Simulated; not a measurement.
# One shape, several levels: doublet CS+

Aim: a comparison of 5 runs (UHF/3-21G, UB3LYP/6-31G*, U-wB97X/cc-pVTZ, UBHLYP/cc-pVTZ, UPBE-QIDH/cc-pVTZ) of doublet CS+. 

The calculation is run with an electronic-structure code.

## (1) Starting point

CS+: 2 atoms, total charge +1, spin state doublet. As SMILES of the parent species, `[C-]#[S+]`. The bond length is the one measured for the parent species. That shape belongs to the parent species and isn't relaxed for this state.

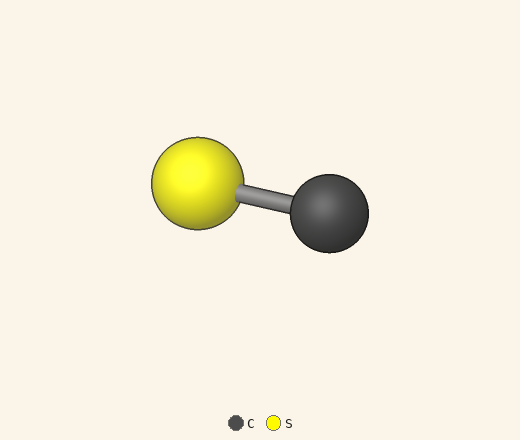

Viewed from a chosen angle; carbon dark grey, sulfur yellow.

## (2) A single-point energy at UHF/3-21G (run 1)

in.yaml

```yaml
crystal:
  periodic: [false, false, false]
  atoms:
    - symbol: C
      position_ang: [0.000000, 0.000000, 0.000000]
    - symbol: S
      position_ang: [0.000000, 0.000000, 1.534941]
basis:
  gaussian:
    orbitals: 3-21G.json
total_charge: 1
magnetization:
  spin_polarized: true
  initial_magnetization: 1
hamiltonian:
  xc: hf
accuracy: high
output: {orbitals: {seedname: orbitals}}
```

The basis set 3-21G is read from a file made from the Basis Set Exchange's data (not shown).

Run with:

```bash
dft run in.yaml --threads 1 --pin off --max-ram 3480MiB --events-out events.jsonl --progress --plain --runs-dir runs
```

Output:

```text
Warning: RAYON_NUM_THREADS=1 ignored (pool sized by the plan → 1); use --threads N
Functional definition: HF
  name "HF"
  exchange = exact_x
  correlation = 0
449 factors; integrals over basis functions are off by at most 3.8e-9 eV
mean field evaluation 1: about -11773.5004 eV, gradient 1.2e1 eV
mean field evaluation 2: about -11773.6417 eV, gradient 1.2e1 eV
mean field evaluation 4: about -11774.7747 eV, gradient 2.7e0 eV
mean field evaluation 8: about -11774.6801 eV, gradient 2.1e0 eV
mean field evaluation 16: about -11775.9214 eV, gradient 5.1e-3 eV
mean field evaluation 32: about -11775.9195 eV, gradient 1.8e-1 eV
mean field evaluation 64: about -11773.7381 eV, gradient 9.5e-1 eV
mean field -11775.92142043 eV, -432.7571301948 hartree, gradient 1.9e-8 eV, S^2 1.646995; 2 other end points of the search recorded, 0 dependent functions left out
reference -11775.92142043 eV, -432.7571301948 hartree; 11, 10 occupied and 11, 12 virtual orbitals, 449 factors
Total energy: -11775.92142043 eV, -432.7571301948 hartree
```

It took 0.22 s on 1 thread of Arm Neoverse V1, shared host.

## (3) A single-point energy at UB3LYP/6-31G(d) (Cartesian functions) (run 2)

in.yaml

```yaml
crystal:
  periodic: [false, false, false]
  atoms:
    - {symbol: C, position_ang: [0.000000, 0.000000, 0.000000]}
    - {symbol: S, position_ang: [0.000000, 0.000000, 1.534941]}
basis:
  gaussian:
    orbitals: "6-31G*"
total_charge: 1
magnetization:
  spin_polarized: true
  initial_magnetization: 1
hamiltonian:
  xc: {name: B3LYP}
accuracy: high
output: {orbitals: {seedname: orbitals}}
```

Run with:

```bash
dft run in.yaml --threads 1 --pin off --max-ram 3480MiB --events-out events.jsonl --progress --plain --runs-dir runs
```

Output:

```text
Warning: RAYON_NUM_THREADS=1 ignored (pool sized by the plan → 1); use --threads N
Functional definition: B3LYP
  name "B3LYP"
  parameter a0 = 0.2
  parameter ax = 0.72
  parameter ac = 0.81
  exchange = (1 - a0 - ax)*slater_x + ax*b88_x + a0*exact_x
  correlation = (1 - ac)*vwn_rpa_c + ac*lyp_c
585 factors; integrals over basis functions are off by at most 3.2e-9 eV
mean field evaluation 1: about -11856.2878 eV, gradient 2.0e1 eV
mean field evaluation 2: about -11851.4078 eV, gradient 3.3e1 eV
mean field evaluation 4: about -11858.3564 eV, gradient 1.9e0 eV
mean field evaluation 8: about -11858.4370 eV, gradient 2.6e-1 eV
mean field evaluation 16: about -11858.4431 eV, gradient 1.1e-4 eV
mean field -11858.44307362 eV, -435.7897450141 hartree, gradient 5.6e-8 eV, S^2 0.797468; 0 other end points of the search recorded, 0 dependent functions left out
reference -11858.44309861 eV, -435.7897459326 hartree; 11, 10 occupied and 23, 24 virtual orbitals, 585 factors
Total energy: -11858.44309861 eV, -435.7897459326 hartree
```

Run time: 1.9 s. Hardware: 1 thread of Arm Neoverse V1, shared host; peak memory 0.11 GiB.

## (4) A single-point energy at U-wB97X/cc-pVTZ (run 3)

job.yaml

```yaml
crystal:
  periodic: [false, false, false]
  atoms:
    - symbol: C
      position_ang: [0.000000, 0.000000, 0.000000]
    - symbol: S
      position_ang: [0.000000, 0.000000, 1.534941]
basis:
  gaussian:
    orbitals: cc-pVTZ
total_charge: 1
magnetization:
  spin_polarized: true
  initial_magnetization: 1
output: {orbitals: {seedname: orbitals}}
accuracy: high
hamiltonian:
  xc: {name: wB97X}
```

Run with:

```bash
dft run job.yaml --threads 1 --pin off --max-ram 3480MiB --events-out events.jsonl --progress --plain --runs-dir runs
```

Output, cut to the lines that bear on the results:

```text
Warning: RAYON_NUM_THREADS=1 ignored (pool sized by the plan → 1); use --threads N
Functional definition: wB97X
  name "wB97X"
[...]
      + exact_x_lr(omega)
[...]
      + integral(e_c_pw_opposite_spin*poly(b97_u_opposite, 1, cos1, cos2, cos3, cos4))
891 factors; integrals over basis functions are off by at most 3.5e-9 eV
207 factors; integrals over basis functions are off by at most 1.3e-9 eV
[...]
mean field -11858.68240365 eV, -435.7985402305 hartree, gradient 8.3e-8 eV, S^2 0.855030; 0 other end points of the search recorded, 0 dependent functions left out
reference -11858.68240206 eV, -435.7985401719 hartree; 11, 10 occupied and 53, 54 virtual orbitals, 891 factors
Total energy: -11858.68240206 eV, -435.7985401719 hartree
```

It took 14 s on 1 thread of Arm Neoverse V1, shared host; peak memory 0.29 GiB.

Run 4 isn't shown in full; the table further down has it.

## (5) The energy at UPBE-QIDH/cc-pVTZ (run 5)

run.yaml

```yaml
basis:
  gaussian:
    orbitals: cc-pVTZ
crystal:
  periodic: [false, false, false]
  atoms:
    - {symbol: C, position_ang: [0.000000, 0.000000, 0.000000]}
    - {symbol: S, position_ang: [0.000000, 0.000000, 1.534941]}
total_charge: 1
magnetization:
  spin_polarized: true
  initial_magnetization: 1
hamiltonian:
  xc: {name: PBE-QIDH}
correlation:
  frozen_orbitals: {C: 1, S: 5}
accuracy: high
output: {orbitals: {seedname: orbitals}}
```

Run with:

```bash
dft run run.yaml --threads 1 --pin off --max-ram 3480MiB --events-out events.jsonl --progress --plain --runs-dir runs
```

Output, cut to the lines that bear on the results:

```text
Warning: RAYON_NUM_THREADS=1 ignored (pool sized by the plan → 1); use --threads N
Functional definition: PBE-QIDH
  name "PBE-QIDH"
[...]
891 factors; integrals over basis functions are off by at most 3.5e-9 eV
[...]
mean field -11848.80722975 eV, -435.4356342832 hartree, gradient 2.6e-8 eV, S^2 1.188236; 0 other end points of the search recorded, 0 dependent functions left out
6 core orbitals not correlated: weight in the atoms' cores, before any rotation towards them, 1.000 or more for the frozen orbitals, at most 0.000 for the correlated occupied ones
reference -11848.80723043 eV, -435.4356343082 hartree; 5, 4 occupied and 53, 54 virtual orbitals, 891 factors
second order -7.80415679 eV of doubles, -0.00000000 eV of singles
Total energy: -11851.40861602 eV, -435.5312334655 hartree
```

Wall time 4.8 s (1 thread of Arm Neoverse V1, shared host); peak memory 0.15 GiB.

## (6) All runs side by side

```tsv
run	level	Cartesian functions	frozen core orbitals	energy (Eh)	HOMO energy (eV)	LUMO energy (eV)	⟨S²⟩	wall time
1	UHF/3-21G	no	–	-432.757130	-22.24	-7.30	1.647	0.22 s
2	UB3LYP/6-31G* (Cartesian functions)	yes	–	-435.789746	-18.00	-14.22	0.797	1.9 s
3	U-wB97X/cc-pVTZ	no	–	-435.798540	-20.62	-11.57	0.855	14 s
4	UBHLYP/cc-pVTZ	no	–	-435.794470	-19.30	-12.47	0.879	3.9 s
5	UPBE-QIDH/cc-pVTZ	no	6	-435.531233	-20.35	-10.32	1.188	4.8 s
```

## (7) Results

| quantity | value |
| --- | --- |
| run 5: total energy | -435.53123 Eh |
| run 5: HOMO energy (SCF part's orbitals) (highest over α and β) | -20.35 eV |
| run 5: LUMO energy (SCF part's orbitals) (lowest over α and β) | -10.32 eV |
| run 5: ⟨S²⟩ | 1.188 |

What this shows: Totals of different functionals can't be ranked against each other. Spin contamination: run 1 ⟨S²⟩ = 1.65, run 3 ⟨S²⟩ = 0.86, run 4 ⟨S²⟩ = 0.88, run 5 ⟨S²⟩ = 1.19. All runs together took 25 s, the longest 14 s.
